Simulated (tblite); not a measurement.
Molecular dynamics, with input and output: C4H13NOSi

C4H13NOSi, computed with GFN2-xTB Langevin dynamics, gas phase (tblite 0.8.0).

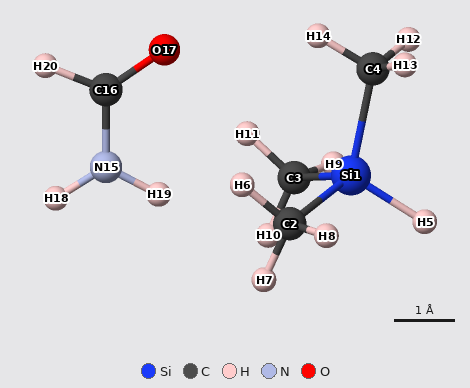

*The starting structure (ball-and-stick view, seen at a tilt; atoms are numbered from 1 in the order of the input).*

Bond lengths as drawn: C–H 1.09 to 1.11 Å, C–N 1.34 Å, C–O 1.20 Å, C–Si 1.90 to 1.91 Å, H–N 1.00 to 1.01 Å and H–Si 1.48 Å.

Input:
```
{"job": {"kind": "md", "xc": "GFN2-xTB", "basis": "xTB", "temperature": 100.0, "steps": 3000}, "charge": 0, "multiplicity": 1, "parts": [{"atoms": "0-13", "charge": 0, "multiplicity": 1}, {"atoms": "14-19", "charge": 0, "multiplicity": 1}]}
Si    -0.065792     0.279616    -0.301749
C      1.688736    -0.096794     0.345847
C     -1.213901    -1.213832    -0.001447
C     -0.757701     1.794709     0.603583
H      0.019849     0.513762    -1.758104
H      1.725201    -0.044966     1.430101
H      2.043164    -1.077487     0.037936
H      2.398788     0.633055    -0.031378
H     -2.131214    -1.109692    -0.573069
H     -0.757412    -2.155286    -0.297363
H     -1.497905    -1.284050     1.044635
H     -1.753720     2.049157     0.253402
H     -0.126196     2.667271     0.464378
H     -0.820811     1.595795     1.669998
N      0.533353    -2.233960     2.927950
C      0.061468    -1.313982     3.785709
O     -0.370715    -0.236669     3.467791
H      0.889021    -3.121152     3.233491
H      0.532840    -2.015502     1.942705
H      0.109795    -1.652507     4.837653
```

The first line tells a small driver script what to run in tblite; the rest is the geometry in Å.

Hardware: 1 CPU thread, shared host.

Launched with:
```bash
OMP_NUM_THREADS=1 python <driver script> task.json out
```

The program's output:
```
t/fs     T/K      E/eV
    0.0   101.3   -649.84919
   75.0    74.7   -649.71113
  150.0    74.7   -649.65576
  225.0   111.5   -649.61000
  300.0    88.1   -649.65384
  375.0    83.2   -649.65462
  450.0    90.6   -649.58898
  525.0    94.0   -649.60020
  600.0   122.6   -649.61807
  675.0   112.9   -649.66536
  750.0   101.1   -649.54767
  825.0   106.3   -649.52971
  900.0   119.4   -649.60178
  975.0    97.6   -649.61958
 1050.0    89.3   -649.62253
 1125.0    78.7   -649.66069
 1200.0    87.9   -649.61200
 1275.0    99.6   -649.64532
 1350.0    69.7   -649.61697
 1425.0   100.7   -649.63958
 1500.0   118.7   -649.62325
```

Trajectory as extended XYZ (Å, eV, eV/Å), 11 of the 21 frames kept, from step=0 to step=3000:
```
20
Properties=species:S:1:pos:R:3:forces:R:3 step=0 time_fs=0.0 energy=-649.84919 temperature=101.3
Si   -0.0911    0.6807   -1.4559   -0.0020   0.0010   0.0000
C     1.6634    0.3043   -0.8083    0.0010  -0.0010  -0.0010
C    -1.2392   -0.8127   -1.1556    0.0000  -0.0010   0.0010
C    -0.7830    2.1958   -0.5505    0.0000   0.0020   0.0000
H    -0.0055    0.9149   -2.9122    0.0000   0.0000  -0.0010
H     1.6999    0.3562    0.2760    0.0010   0.0000   0.0010
H     2.0178   -0.6764   -1.1162    0.0000   0.0030   0.0000
H     2.3734    1.0342   -1.1855   -0.0010  -0.0020   0.0010
H    -2.1566   -0.7086   -1.7272    0.0000  -0.0010   0.0000
H    -0.7828   -1.7542   -1.4515    0.0000   0.0020   0.0010
H    -1.5232   -0.8829   -0.1095    0.0000   0.0000  -0.0020
H    -1.7791    2.4503   -0.9007    0.0030  -0.0010   0.0010
H    -0.1515    3.0684   -0.6897   -0.0020  -0.0030   0.0000
H    -0.8462    1.9969    0.5159    0.0000   0.0010  -0.0010
N     0.5080   -1.8328    1.7738   -0.0030   0.0060   0.0080
C     0.0361   -0.9129    2.6316    0.0000   0.0000  -0.0050
O    -0.3961    0.1645    2.3137    0.0030  -0.0040   0.0000
H     0.8637   -2.7200    2.0794    0.0000  -0.0020   0.0010
H     0.5075   -1.6144    0.7886    0.0010   0.0010  -0.0060
H     0.0845   -1.2514    3.6835    0.0000  -0.0010   0.0020
20
Properties=species:S:1:pos:R:3:forces:R:3 step=300 time_fs=150.0 energy=-649.65576 temperature=74.7
Si   -0.1476    0.6454   -1.4493    0.3870  -0.8440   0.4600
C     1.5515    0.3763   -0.5857    0.2570  -0.9070  -0.3340
C    -1.2010   -0.9089   -1.0991   -0.2160   0.3820  -0.6000
C    -0.9457    2.1258   -0.6299   -0.8680  -0.1780   0.5830
H     0.0441    0.7182   -2.8936    0.0340   0.1370  -0.2820
H     1.4107    0.1864    0.4684   -0.1360   0.2180   0.2000
H     2.1397   -0.5100   -0.9351   -0.5480   0.7820  -0.0640
H     2.1798    1.2487   -0.6808    0.1390   0.1050  -0.0570
H    -2.0401   -0.9849   -1.7807   -0.0510   0.0390  -0.1960
H    -0.6147   -1.7878   -1.2323    0.4320  -0.6950  -0.1890
H    -1.6270   -0.9437   -0.1250   -0.1660   0.2160   0.7810
H    -1.9018    2.4374   -1.0501    0.1320  -0.0940  -0.1750
H    -0.2718    2.9516   -0.7015    0.2360   0.5630   0.2600
H    -1.1680    1.8752    0.4261    0.3980   0.2860  -0.5020
N     0.3711   -2.0157    1.8038   -0.0790  -0.3410  -0.4270
C     0.1056   -0.9348    2.5313    0.0240   0.8530   0.8340
O    -0.4507    0.0755    2.1634    0.3070  -0.6770   0.1440
H     0.6873   -2.8759    2.2032    0.1740  -0.0840   0.1880
H     0.0608   -2.0498    0.8493   -0.1360   0.0910  -0.2790
H     0.5296   -1.0484    3.5706   -0.3200   0.1470  -0.3430
20
Properties=species:S:1:pos:R:3:forces:R:3 step=600 time_fs=300.0 energy=-649.65384 temperature=88.1
Si   -0.0581    0.7387   -1.7763   -0.8180  -0.2570  -0.3350
C     1.5801    0.5948   -0.8871    0.1520   0.7480   0.4220
C    -1.0611   -0.8457   -1.4079    0.0900  -0.4050   0.5030
C    -1.0374    2.2240   -1.0550    0.4940  -0.0170  -0.1040
H     0.1653    0.8305   -3.2384   -0.0340   0.1010   0.1120
H     1.4107    0.4214    0.1648    0.0370  -0.1380   0.2650
H     2.2620   -0.1305   -1.2729    0.2850  -0.4280  -0.2070
H     2.0605    1.5658   -0.9340    0.2870   0.0610  -0.0560
H    -2.0243   -0.7915   -1.8807   -0.3730   0.0510  -0.2160
H    -0.6475   -1.8323   -1.6835    0.0960   0.6760   0.0610
H    -1.2569   -0.8666   -0.3270    0.0290  -0.0810  -0.2830
H    -1.9894    2.3476   -1.5504   -0.1660  -0.0140  -0.0730
H    -0.4747    3.1561   -1.1999   -0.1980  -0.2830   0.1630
H    -1.2299    2.0882    0.0124    0.1230   0.0420  -0.2380
N     0.6735   -1.9285    1.5106   -0.2920   0.7000   0.1130
C     0.0183   -1.2267    2.4861    0.4430  -0.8440  -1.3810
O    -0.4266   -0.1418    2.2603   -0.4550   0.8920   0.3550
H     1.1164   -2.7869    1.7434    0.2550  -0.4640  -0.1250
H     0.8133   -1.4990    0.5758   -0.1510  -0.4320   1.1020
H    -0.1275   -1.7894    3.4255    0.1960   0.0920  -0.0760
20
Properties=species:S:1:pos:R:3:forces:R:3 step=900 time_fs=450.0 energy=-649.58898 temperature=90.6
Si   -0.0835    0.7717   -1.9151    0.9390  -1.1640  -0.1040
C     1.6799    0.6831   -1.0171   -0.3350  -0.2410  -0.4870
C    -1.0250   -0.8777   -1.6219   -0.1950  -0.0210   0.7220
C    -1.2060    2.1094   -1.2620   -0.2730   1.0720   0.5760
H     0.0303    0.8639   -3.3903    0.2000   0.1330   0.1170
H     1.4860    0.7723    0.0573    0.2870   0.1010  -0.2830
H     2.2573   -0.2533   -1.1975   -0.6860   0.5460   0.0560
H     2.3538    1.4840   -1.3500   -0.4190  -0.1240   0.2780
H    -1.9366   -0.8970   -2.2312    0.3530  -0.0990   0.1750
H    -0.4380   -1.7770   -1.8310   -0.1640   0.2750  -0.0900
H    -1.3506   -0.9539   -0.5602    0.2050   0.0610  -0.6880
H    -2.2178    2.0643   -1.6660    0.1310  -0.2470   0.1810
H    -0.8700    3.1212   -1.4662    0.2610   0.0870  -0.3560
H    -1.2423    2.1060   -0.1710   -0.2680  -0.3690  -0.0640
N     1.2147   -1.8364    1.4251   -0.6440   0.7410  -0.1800
C     0.3099   -1.4288    2.3432    0.9530  -1.3360   0.1820
O    -0.4816   -0.5477    2.2530   -0.4760   0.7230  -0.3170
H     1.8603   -2.5703    1.5759    0.3130  -0.5100   0.2700
H     1.2383   -1.3920    0.5264   -0.0310   0.2340  -0.2720
H     0.4031   -2.0918    3.2264   -0.1500   0.1380   0.2830
20
Properties=species:S:1:pos:R:3:forces:R:3 step=1200 time_fs=600.0 energy=-649.61807 temperature=122.6
Si   -0.2256    0.5743   -1.8918   -0.1140  -0.5530   0.6910
C     1.5867    0.6108   -1.2745   -0.0480  -0.3040  -0.1620
C    -1.0738   -1.0838   -1.3699    1.9090  -0.5800  -0.4220
C    -1.2077    2.0434   -1.2306   -0.9730   0.3720   1.2240
H    -0.3518    0.6248   -3.3372    0.1940   0.0070  -0.5080
H     1.6818    0.7423   -0.2015   -0.1650  -0.1310   0.0270
H     2.1852   -0.2521   -1.5771   -0.2880  -0.0460   0.1290
H     2.0762    1.4478   -1.7283    0.2540   0.5750  -0.2060
H    -2.0236   -1.2275   -1.8145   -0.7400  -0.0360  -0.4070
H    -0.4210   -1.9572   -1.6737   -0.6830   0.8340   0.0630
H    -1.1739   -1.1856   -0.3123   -0.1980   0.2280   0.6340
H    -2.2222    2.0074   -1.6483    0.2200  -0.0410   0.0800
H    -0.8464    3.0472   -1.4460    0.2960  -0.2380  -0.1160
H    -1.3564    2.0097   -0.1135    0.2960  -0.1220  -1.0600
N     0.9775   -2.2184    1.2586   -0.3790   0.6340  -0.8330
C     0.2302   -1.5605    2.1734    0.5650  -0.6240  -0.6410
O    -0.3467   -0.5410    1.9461   -0.4800   0.6860   0.0510
H     1.4166   -3.0890    1.4522    0.1650  -0.3800   0.0630
H     0.9230   -1.8938    0.2795    0.1740  -0.2100   0.8670
H     0.2247   -2.0810    3.1298   -0.0030  -0.0710   0.5250
20
Properties=species:S:1:pos:R:3:forces:R:3 step=1500 time_fs=750.0 energy=-649.54767 temperature=101.1
Si   -0.2681    0.6610   -1.7541   -0.5250   0.8720  -0.0100
C     1.5027    0.2506   -1.2334   -0.2230   0.4410   0.5970
C    -1.4668   -0.7250   -1.2531    1.0250   0.1590  -0.6440
C    -0.8601    2.3530   -0.9957    0.0870  -1.5700   0.2850
H    -0.1416    0.7428   -3.2371   -0.2030   0.0240   0.1690
H     1.6517    0.1821   -0.1440    0.0130   0.0650  -0.5510
H     1.7761   -0.6712   -1.7155    0.4760  -0.1770  -0.0170
H     2.1016    1.0787   -1.6000    0.3620  -0.2850   0.0470
H    -2.4587   -0.4458   -1.4946   -0.8520  -0.0070  -0.3490
H    -1.1670   -1.6262   -1.7684   -0.2820  -0.2560  -0.2710
H    -1.4367   -0.9534   -0.2231    0.0170  -0.0150   1.1510
H    -1.7983    2.6584   -1.4500    0.3840   0.3640  -0.0260
H    -0.0685    3.0784   -0.9820   -0.0940   0.4620  -0.4400
H    -1.0638    2.1450    0.0554   -0.1610   0.0460   0.0110
N     0.8901   -2.0971    1.1525   -1.1340   0.7010   0.5830
C     0.0729   -1.7073    2.1748    0.4420   0.6310  -0.3920
O    -0.6922   -0.7689    2.1708    0.2580  -0.5520  -0.4690
H     1.6572   -2.7133    1.3334    0.0250  -0.0710  -0.2090
H     0.8051   -1.5368    0.3109    0.3100  -0.3210   0.0640
H     0.2256   -2.2944    3.0722    0.0730  -0.5130   0.4710
20
Properties=species:S:1:pos:R:3:forces:R:3 step=1800 time_fs=900.0 energy=-649.60178 temperature=119.4
Si   -0.3311    0.5774   -1.5516   -0.9300   0.2310   0.0210
C     1.4142    0.0092   -1.1831    0.5640  -0.6830  -0.7150
C    -1.7049   -0.7245   -1.1540   -0.4470   1.0670   0.0720
C    -0.5880    2.2520   -0.6465   -0.1900  -0.7970  -0.3400
H    -0.3649    0.7895   -3.0081   -0.0610   0.0580  -0.1290
H     1.5826   -0.2995   -0.1681    0.1220   0.0990   0.3220
H     1.6408   -0.8537   -1.8319    0.0490   0.2590   0.3120
H     2.1235    0.7865   -1.4582    0.0080  -0.0660   0.1930
H    -2.6649   -0.3531   -1.5713    0.5730  -0.1920   0.3000
H    -1.5392   -1.6824   -1.6017    0.2380  -0.4390  -0.2060
H    -1.8609   -0.8593   -0.0813    0.1040   0.0490  -0.1730
H    -1.6076    2.5710   -0.8024   -0.1660   0.2020   0.0450
H     0.0723    3.0250   -1.0206    0.0630  -0.0280   0.1750
H    -0.4512    2.0824    0.4138    0.1120   0.2750   0.1070
N     0.6892   -2.2487    1.3123    0.8340  -0.5330  -0.0580
C    -0.0098   -1.6990    2.2963    2.0180  -0.7450   1.7340
O    -1.0043   -1.0861    2.2123   -2.5380   1.2780  -0.5550
H     1.6397   -2.5541    1.4073    0.0310  -0.1570   0.2740
H     0.3624   -2.2017    0.3811   -0.5060   0.2220  -0.9080
H     0.4598   -1.8602    3.3136    0.1220  -0.0990  -0.4710
20
Properties=species:S:1:pos:R:3:forces:R:3 step=2100 time_fs=1050.0 energy=-649.62253 temperature=89.3
Si   -0.5143    0.6972   -1.5175    0.2350   0.2020  -0.3470
C     1.1955   -0.1181   -1.2952    0.1840   0.3420   0.4010
C    -1.8560   -0.5129   -0.9539    0.2000   0.4130   0.3360
C    -0.3427    2.3818   -0.6456    0.3400   0.1650   0.0820
H    -0.7754    0.9420   -2.9575    0.0900  -0.0160   0.0200
H     1.4845   -0.1667   -0.2400   -0.1600   0.0740  -0.1510
H     1.2392   -1.1284   -1.6613    0.0690  -0.2260  -0.3120
H     1.9545    0.4907   -1.7901   -0.0750  -0.2660  -0.0270
H    -2.8289   -0.0795   -1.1499   -0.1460  -0.2940  -0.2130
H    -1.7061   -1.4520   -1.4792   -0.3700   0.0030   0.1170
H    -1.8075   -0.6591    0.1223    0.0550  -0.1990  -0.0550
H    -0.5322    3.2548   -1.2714    0.0270  -0.2670  -0.0990
H     0.6977    2.4594   -0.2928   -0.5050   0.1200   0.0230
H    -1.0104    2.4774    0.2003    0.0430  -0.0810   0.1960
N     0.3673   -2.6627    1.4511   -0.5650   1.0330   0.9340
C    -0.0329   -1.7573    2.3987    0.1920  -0.7680  -0.1850
O    -0.8027   -0.8638    2.1767   -0.0150   0.1430   0.0980
H     0.9299   -3.4396    1.7148    0.1720  -0.3660  -0.1130
H    -0.1418   -2.6318    0.5806    0.2480  -0.0800  -0.0370
H     0.3951   -1.9424    3.4253   -0.0190   0.0670  -0.6690
20
Properties=species:S:1:pos:R:3:forces:R:3 step=2400 time_fs=1200.0 energy=-649.61200 temperature=87.9
Si   -0.3646    0.6832   -1.5894    0.6150  -0.0190   0.3950
C     1.2335   -0.3126   -1.2310   -0.6360  -0.5430  -0.4000
C    -1.7861   -0.3009   -0.8415   -0.4910   0.0860  -1.4290
C    -0.2454    2.3438   -0.6940    0.1040   0.1190  -0.3470
H    -0.4857    0.9399   -3.0160   -0.1050  -0.0910  -0.3790
H     1.4229   -0.4348   -0.1688    0.1590   0.2330  -0.1100
H     1.1240   -1.3139   -1.6563   -0.0270  -0.0170   0.1200
H     2.0711    0.1054   -1.7545    0.4470   0.3180   0.1800
H    -2.7161    0.2194   -1.0815   -0.0020  -0.2720   0.0670
H    -1.8339   -1.3065   -1.2607   -0.1300   0.0960   0.1170
H    -1.7110   -0.3503    0.2040    0.1250  -0.1420   1.2880
H     0.4282    3.0179   -1.2304   -0.1530  -0.0630   0.2300
H     0.1621    2.1596    0.2908   -0.0960   0.2550   0.1900
H    -1.2203    2.8239   -0.6227    0.2090  -0.0070   0.1430
N     0.2981   -2.6993    1.6545    0.1300  -0.7230  -1.5930
C     0.0699   -1.8571    2.6365   -0.5010   1.0500   0.7410
O    -0.3234   -0.7247    2.5389   -0.1150   0.4610  -0.4480
H     0.6168   -3.6445    1.8636   -0.2130   0.5490  -0.5210
H     0.0983   -2.3406    0.7029    0.3420  -0.6680   0.7570
H     0.2326   -2.2753    3.6105    0.3400  -0.6230   0.9990
20
Properties=species:S:1:pos:R:3:forces:R:3 step=2700 time_fs=1350.0 energy=-649.61697 temperature=69.7
Si   -0.1231    0.4712   -1.6212   -0.3190   0.1630   0.0160
C     1.4078   -0.5911   -1.2131    0.0020  -0.0570  -0.1940
C    -1.6993   -0.2496   -0.7706    1.2550  -0.4800  -0.0910
C     0.1375    2.1970   -0.9120   -0.2760   0.0390  -0.4030
H    -0.2427    0.6796   -3.1029   -0.0490  -0.3170   0.3490
H     1.5848   -0.6396   -0.1351    0.0750   0.1460  -0.3040
H     1.2921   -1.6040   -1.5965    0.0490   0.0090   0.0710
H     2.2878   -0.1661   -1.7043   -0.1270  -0.1220   0.2680
H    -2.6103    0.1437   -1.1393   -0.6800   0.5560  -0.2880
H    -1.6980   -1.3028   -1.0385   -0.1890  -0.2150   0.3110
H    -1.6782   -0.1414    0.3188    0.0850  -0.0870  -0.3550
H     1.0165    2.6933   -1.2731    0.3500   0.1670  -0.3260
H     0.2246    2.1740    0.1484   -0.1250   0.0110   0.7710
H    -0.7256    2.7900   -1.1926    0.0130   0.2410   0.1650
N     0.5153   -2.6624    1.5437   -0.6920  -0.2460   1.1040
C    -0.1234   -1.9954    2.5579    1.2070  -0.8020  -0.6340
O    -0.2473   -0.8041    2.5686   -0.4160   0.0700   0.2300
H     0.6035   -3.6630    1.5431   -0.0550  -0.0160   0.0660
H     0.8001   -2.1870    0.7175    0.0590   0.4350  -0.4060
H    -0.3603   -2.7029    3.3969   -0.1690   0.5070  -0.3490
20
Properties=species:S:1:pos:R:3:forces:R:3 step=3000 time_fs=1500.0 energy=-649.62325 temperature=118.7
Si    0.0832    0.2723   -1.6204    0.5370   0.6370   0.6580
C     1.6539   -0.6542   -1.0690    0.2360   0.0530   0.5320
C    -1.3088   -0.4123   -0.5456   -0.7080   0.8370  -0.6280
C     0.3394    2.1791   -1.3280   -0.4960  -0.6720  -0.4990
H    -0.1159   -0.0150   -3.0365   -0.1270   0.0300  -0.2940
H     1.6546   -0.8560    0.0183   -0.1390  -0.1040  -0.6250
H     1.8391   -1.5748   -1.6310   -0.0360   0.2360   0.2940
H     2.4999    0.0084   -1.2028    0.2490  -0.0800  -0.2430
H    -2.2393    0.1158   -0.7655    0.0320   0.0200   0.0090
H    -1.5039   -1.4310   -0.7830   -0.0620  -0.8390  -0.0390
H    -1.1510   -0.3011    0.5046    0.2780  -0.0240   0.5210
H     1.1548    2.5587   -1.9400    0.0590  -0.0340   0.2770
H     0.4538    2.4641   -0.2891    0.2550  -0.1590  -0.0250
H    -0.5596    2.6770   -1.6774   -0.0950   0.1360  -0.0440
N     0.3739   -2.8971    1.4903   -0.1750   0.4790  -0.5380
C    -0.0250   -2.1065    2.5257    0.1230  -0.8720  -0.9770
O    -0.3201   -0.9487    2.4464    0.0900   0.1740   0.0210
H     0.5274   -3.8918    1.5104   -0.0670   0.1310   0.4960
H     0.3528   -2.5267    0.5416    0.0270   0.1840   0.3600
H    -0.0658   -2.6981    3.4316    0.0190  -0.1310   0.7410
```

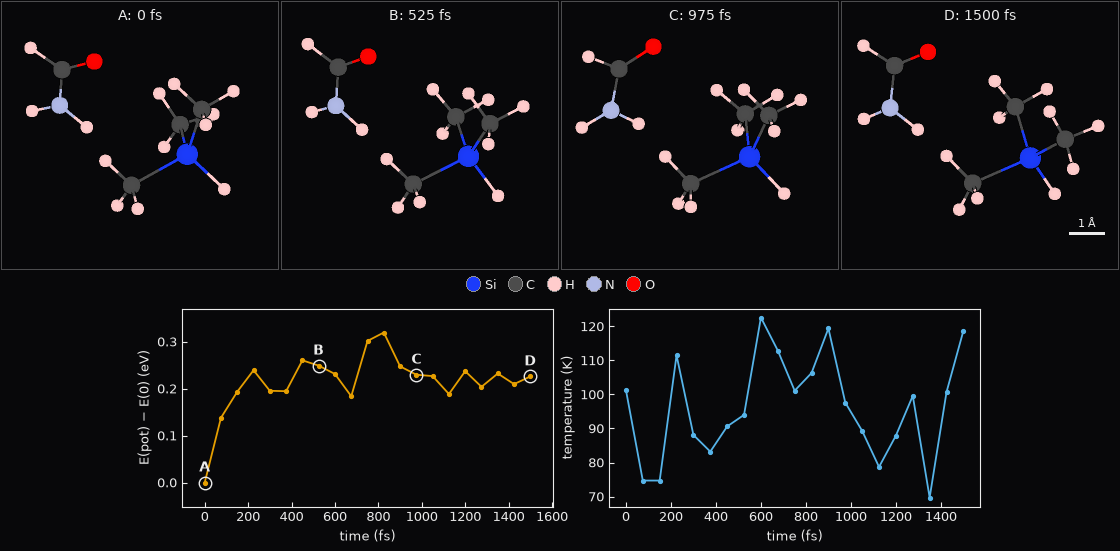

*Frames of the molecular dynamics (ball-and-stick, seen at a tilt) above the curves, on which the letters mark them.*

The trajectory kept here has 21 frames over 1500 fs. The temperature starts at 101 K, ranges from 70 to 123 K and averages 97 K over the second half. The potential energy ends 0.226 eV above its first value. After an unweighted best fit of the last frame on the first, the root-mean-square displacement is 0.96 Å, and H14 has moved furthest (2.52 Å).

Summary:

| quantity | value |
| --- | --- |
| outcome | finished |
| mean temperature over the second half | 97 K |
| trajectory | 21 frames kept, 1500 fs |
| wall time | 21 s |
| peak memory | 0.19 GiB |

Hardware: one thread of AMD EPYC 9R45. The machine was shared with other jobs.
